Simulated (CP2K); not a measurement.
**CH6GaN (SMILES [CH3][GaH][NH2]): PBE/DZVP-MOLOPT-SR-GTH (core potential)**

Aim: the vertical ionisation energy of CH6GaN at PBE/DZVP-MOLOPT-SR-GTH (core potential), from 2 runs. 

The results are computed with CP2K 2026.2.

2 further runs of the same task are left out: 1 that didn't finish, 1 set aside as unsound or not needed.

## Step 1: The system as given

CH6GaN: 9 atoms, total charge 0, spin state singlet. SMILES: `[CH3][GaH][NH2]`. The shape is that of a PBE0-D4/def2-TZVP optimisation.

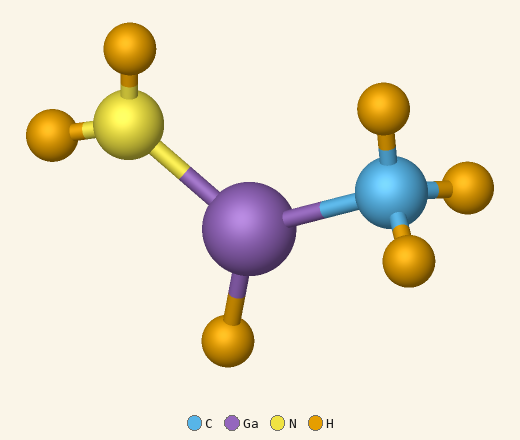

Viewed from a chosen angle; carbon blue, gallium purple, nitrogen yellow, hydrogen amber.

## Step 2: A single-point energy at PBE/DZVP-MOLOPT-SR-GTH (core potential)

molecule.xyz

```xyz
9

C     -0.279100     0.944700    -1.124800
Ga     0.513400    -0.531900    -0.104400
N     -0.068200    -0.807600     1.596800
H     -0.756000     0.568300    -2.033100
H      0.493400     1.652200    -1.435600
H     -1.026300     1.483500    -0.540100
H      1.617900    -1.521300    -0.608700
H      0.276500    -1.536600     2.197700
H     -0.771600    -0.251300     2.052200
```

job.inp

```
&GLOBAL
 PROJECT_NAME job
 RUN_TYPE ENERGY
 PRINT_LEVEL MEDIUM
&END GLOBAL

&FORCE_EVAL
 METHOD QS
 &DFT
  BASIS_SET_FILE_NAME BASIS_MOLOPT
  POTENTIAL_FILE_NAME GTH_POTENTIALS
  CHARGE 0
  MULTIPLICITY 1
  &QS
   METHOD GPW
   EPS_DEFAULT 1.0E-10
  &END QS
  &MGRID
   CUTOFF 400
   REL_CUTOFF 50
   NGRIDS 4
  &END MGRID
  &POISSON
   PERIODIC NONE
   POISSON_SOLVER MULTIPOLE
  &END POISSON
  # self-consistent field
  &SCF
   SCF_GUESS ATOMIC
   EPS_SCF 1.0E-06
   MAX_SCF 30
   &OT ON
    MINIMIZER DIIS
    PRECONDITIONER FULL_SINGLE_INVERSE
   &END OT
   &OUTER_SCF
    EPS_SCF 1.0E-06
    MAX_SCF 10
   &END OUTER_SCF
  &END SCF
  &XC
   &XC_FUNCTIONAL PBE
   &END XC_FUNCTIONAL
  &END XC
  # extra output
  &PRINT
   &MOMENTS
    PERIODIC F
    REFERENCE COM
    MAX_MOMENT 1
   &END MOMENTS
   &MO_CUBES
    NLUMO 5
    NHOMO -1
    WRITE_CUBE F
   &END MO_CUBES
   &HIRSHFELD OFF
   &END HIRSHFELD
  &END PRINT
 &END DFT
 # atoms, cell and kinds
 &SUBSYS
  &CELL
   ABC [angstrom] 9.6 10.2 11.2
   PERIODIC NONE
  &END CELL
  &TOPOLOGY
   COORD_FILE_NAME molecule.xyz
   COORD_FILE_FORMAT XYZ
   &CENTER_COORDINATES
   &END CENTER_COORDINATES
  &END TOPOLOGY
  &KIND C
   BASIS_SET DZVP-MOLOPT-SR-GTH-q4
   POTENTIAL GTH-PBE-q4
  &END KIND
  &KIND Ga
   BASIS_SET DZVP-MOLOPT-SR-GTH-q13
   POTENTIAL GTH-PBE-q13
  &END KIND
  &KIND N
   BASIS_SET DZVP-MOLOPT-SR-GTH-q5
   POTENTIAL GTH-PBE-q5
  &END KIND
  &KIND H
   BASIS_SET DZVP-MOLOPT-SR-GTH-q1
   POTENTIAL GTH-PBE-q1
  &END KIND
 &END SUBSYS
&END FORCE_EVAL
```

Started as:

```bash
OMP_NUM_THREADS=1 cp2k.psmp -i job.inp -o job.out
```

The program printed:

```text
CP2K| version string:                                       CP2K version 2026.2
[...]
 GLOBAL| Method name                                                        CP2K
[...]
 GLOBAL| Run type                                                         ENERGY
[...]
 DFT| Spin restricted Kohn-Sham (RKS) calculation                            RKS
 DFT| Multiplicity                                                             1
[...]
 DFT| Charge                                                                   0
[...]
 FUNCTIONAL| PBE:
 QS| Method:                                                                 GPW
[...]
 QS| Density cutoff [a.u.]:                                                200.0
[...]
 QS| Relative density cutoff [a.u.]:                                        25.0
[...]
                             - Atoms:                                          9
[...]
                             - Spherical basis functions:                     81
[...]
 Number of electrons:                                                         28
[...]
     1 OT DIIS     0.80E-01    3.1     0.19517001       -91.5639039382 -9.16E+01
[...]
    21 OT DIIS     0.80E-01    3.7     0.00000061       -93.7630589917 -2.79E-10
  *** SCF run converged in    21 steps ***
[...]
  Overlap energy of the core charge distribution:               0.00000124629677
  Self energy of the core charge distribution:               -143.94238849888086
  Core Hamiltonian energy:                                     43.77794329955255
  Hartree energy:                                              23.01783745572065
  Exchange-correlation energy:                                -16.61645249435799
  Total energy:                                               -93.76305899166888
[...]
                     Mulliken Population Analysis
 #  Atom  Element  Kind  Atomic population                           Net charge
       1     C        1          4.367340                             -0.367340
       2     Ga       2         12.832482                              0.167518
       3     N        3          5.281063                             -0.281063
       4     H        4          0.930800                              0.069200
       5     H        4          0.930671                              0.069329
       6     H        4          0.930634                              0.069366
       7     H        4          0.908689                              0.091311
       8     H        4          0.909687                              0.090313
       9     H        4          0.908634                              0.091366
 # Total charge                             28.000000                  0.000000
[...]
  Dipole moment [Debye]
    X= -0.4713891E+00 Y=  0.3089659E+00 Z=  0.4226892E+00  Total=      0.7045096
[...]
 HOMO - LUMO gap [eV] :    4.882849
 ENERGY| Total FORCE_EVAL ( QS ) energy [hartree]            -93.763058991668885
[...]
```

Run time: 84 s. Hardware: 1 thread of Intel Xeon at 2.50GHz (Skylake/Cascade Lake), shared host; peak memory 0.87 GiB.

## Step 3: The doublet cation, same level

molecule.xyz is that of step 2.

qs.inp

```
&GLOBAL
   PROJECT qs
   RUN_TYPE ENERGY
   PRINT_LEVEL MEDIUM
&END

&FORCE_EVAL
   METHOD QUICKSTEP
   &DFT
      BASIS_SET_FILE_NAME BASIS_MOLOPT
      POTENTIAL_FILE_NAME GTH_POTENTIALS
      CHARGE 1
      MULTIPLICITY 2
      SPIN_POLARIZED T
      &QS
         METHOD GPW
         EPS_DEFAULT 1.0E-10
      &END
      ! real-space grids
      &MGRID
         CUTOFF 400
         REL_CUTOFF 50
         NGRIDS 4
      &END
      &POISSON
         PERIODIC NONE
         POISSON_SOLVER MULTIPOLE
      &END
      ! self-consistent field
      &SCF
         SCF_GUESS ATOMIC
         EPS_SCF 1.0E-05
         MAX_SCF 40
         &OT ON
            MINIMIZER DIIS
            PRECONDITIONER FULL_ALL
         &END
         &OUTER_SCF
            EPS_SCF 1.0E-05
            MAX_SCF 2
         &END
      &END
      &XC
         &XC_FUNCTIONAL PBE
         &END
      &END
      &PRINT
         &MOMENTS
            PERIODIC F
            REFERENCE COM
            MAX_MOMENT 1
         &END
         &MO_CUBES
            NLUMO 2
            NHOMO -1
            WRITE_CUBE F
         &END
         &HIRSHFELD OFF
         &END
      &END
   &END
   &SUBSYS
      ! box in angstrom
      &CELL
         ABC [angstrom] 9.6 10.2 11.2
         PERIODIC NONE
      &END
      &TOPOLOGY
         COORD_FILE_NAME molecule.xyz
         COORD_FILE_FORMAT XYZ
         &CENTER_COORDINATES
         &END
      &END
      &KIND C
         BASIS_SET DZVP-MOLOPT-SR-GTH-q4
         POTENTIAL GTH-PBE-q4
      &END
      &KIND Ga
         BASIS_SET DZVP-MOLOPT-SR-GTH-q13
         POTENTIAL GTH-PBE-q13
      &END
      &KIND N
         BASIS_SET DZVP-MOLOPT-SR-GTH-q5
         POTENTIAL GTH-PBE-q5
      &END
      &KIND H
         BASIS_SET DZVP-MOLOPT-SR-GTH-q1
         POTENTIAL GTH-PBE-q1
      &END
   &END
&END
```

Started as:

```bash
OMP_NUM_THREADS=1 cp2k.psmp -i qs.inp > qs.out 2>&1
```

The program printed:

```text
CP2K| version string:                                       CP2K version 2026.2
[...]
 GLOBAL| Method name                                                        CP2K
[...]
 GLOBAL| Run type                                                         ENERGY
[...]
 DFT| Spin unrestricted (spin-polarized) Kohn-Sham calculation               UKS
 DFT| Multiplicity                                                             2
[...]
 DFT| Charge                                                                   1
[...]
 FUNCTIONAL| PBE:
 QS| Method:                                                                 GPW
[...]
 QS| Density cutoff [a.u.]:                                                200.0
[...]
 QS| Relative density cutoff [a.u.]:                                        25.0
[...]
                             - Atoms:                                          9
[...]
                             - Spherical basis functions:                     81
[...]
 Number of electrons:                                                         14
[...]
     1 OT DIIS     0.15E+00    7.3     0.11733717       -90.8123244270 -9.08E+01
[...]
     5 OT DIIS     0.15E+00    8.1     0.00000835       -93.4219289561 -1.14E-07
  *** SCF run converged in     5 steps ***
[...]
  Overlap energy of the core charge distribution:               0.00000124629677
  Self energy of the core charge distribution:               -143.94238849888086
  Core Hamiltonian energy:                                     43.56551376393718
  Hartree energy:                                              23.27821924029060
  Exchange-correlation energy:                                -16.32327470777735
  Total energy:                                               -93.42192895613368
[...]
                     Mulliken Population Analysis
 #  Atom  Element  Kind  Atomic population (alpha,beta) Net charge  Spin moment
       1     C        1         2.206007     2.050847    -0.256855     0.155160
       2     Ga       2         6.289892     6.220736     0.489372     0.069156
       3     N        3         2.841025     2.137691     0.021284     0.703333
       4     H        4         0.452418     0.442602     0.104980     0.009815
       5     H        4         0.446112     0.451466     0.102422    -0.005354
       6     H        4         0.455560     0.446892     0.097548     0.008667
       7     H        4         0.474270     0.393834     0.131896     0.080437
       8     H        4         0.417234     0.427340     0.155426    -0.010106
       9     H        4         0.417483     0.428591     0.153926    -0.011108
 # Total charge and spin       14.000000    13.000000     1.000000     1.000000
[...]
  Dipole moment [Debye]
    X= -0.1175566E+01 Y= -0.8063002E-01 Z=  0.2550535E+01  Total=      2.8095705
[...]
 HOMO - LUMO gap [eV] :    0.033721
 ENERGY| Total FORCE_EVAL ( QS ) energy [hartree]            -93.421928956133684
[...]
```

Run time: 5.6 min. Hardware: 1 thread of Intel Xeon at 2.50GHz (Skylake/Cascade Lake), shared host; peak memory 1.1 GiB.

## Step 4: What came out

At PBE/DZVP-MOLOPT-SR-GTH (core potential):

```
                                          quantity         value
                      singlet CH6GaN: total energy  -93.76306 Eh
                     singlet CH6GaN: dipole moment        0.70 D
                       singlet CH6GaN: HOMO energy      -5.83 eV
                       singlet CH6GaN: LUMO energy      -0.95 eV
                     singlet CH6GaN: HOMO–LUMO gap       4.88 eV
                      doublet cation: total energy  -93.42193 Eh
doublet cation: HOMO energy (highest over α and β)     -12.50 eV
 doublet cation: LUMO energy (lowest over α and β)     -12.46 eV
                              doublet cation: ⟨S²⟩         0.757
vertical ionisation energy (to the doublet cation)      9.283 eV
```

In words: The vertical ionisation energy comes to 9.28 eV (896 kJ/mol). −ε(HOMO) before ionisation, 5.83 eV, is 3.45 eV below this ionisation energy.
